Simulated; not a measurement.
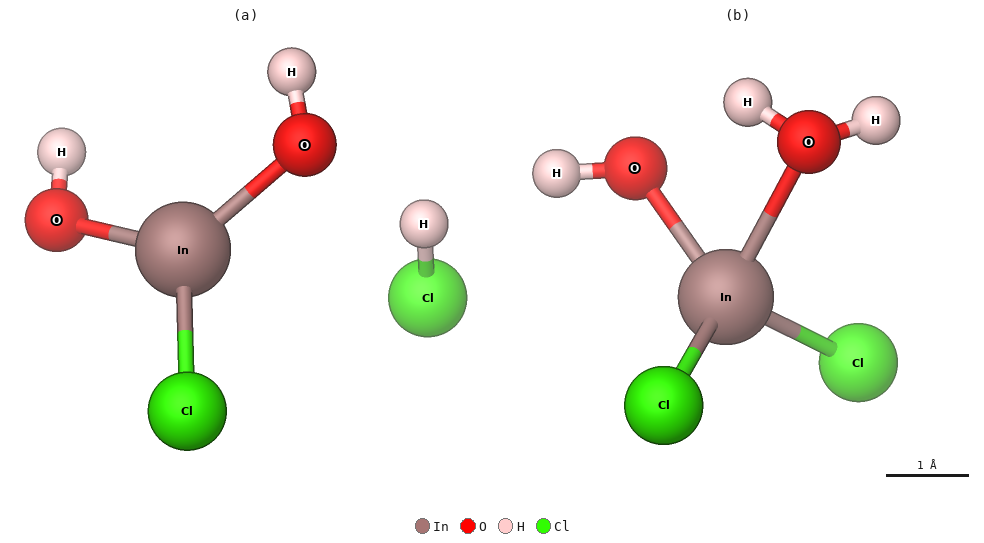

The structure of InH$_{3}$O$_{2}$Cl$_{2}$ before (left) and after (right) a relaxation, at one scale.

Style: ball-and-stick. Shown at a tilt.

The run was meant to prepare an end point of a later path (reaction) calculation, from a guessed geometry; whether the relaxed structure still is that end point isn't judged here.

Computed with RKS CAM-B3LYP-D4/def2-SVP. Settings: no spin polarisation; force threshold 0.03 eV/Å; at most 50 steps.

Question: Summarise the run.

Answer: Over 32 accepted moves (36 points after the start) the energy falls by 40.7 kcal/mol. The largest force component goes from 1.1 to 0.019 eV/Å. The line search rejected the trial steps at points 10, 13, 28, 31 of the run, counted from 0. The atom that moves furthest after the best rigid fit is an H atom (1.53 Å). By element the largest moves are H 1.53 Å, O 1.24 Å, Cl 1.09 Å, In 1.03 Å. Near-neighbour distances that change, for instance: Cl–H 1.335 → 3.464 Å, Cl–In 3.634 → 2.334 Å, H–O 2.202 → 0.968 Å, In–O 1.994 → 2.276 Å. New bonds form, among them: Cl–In (3.63 → 2.33 Å), H–O (2.20 → 0.97 Å). Bonds break, among them: Cl–H (1.34 → 3.46 Å). Among the angles between lasting bonds that change: O–In–O 124.6° → 72.3°, In–O–H 114.3° → 85.8°, In–O–H 114.2° → 119.1°. The run took 38 s on 4 threads of AMD EPYC 9R45 96-Core Processor (Zen 5), with other jobs on the host, peak memory 0.33 GiB.

Limits of the set-up: the start holds two separate molecules, 2.2 Å apart at their closest, whose relative position is a soft coordinate.
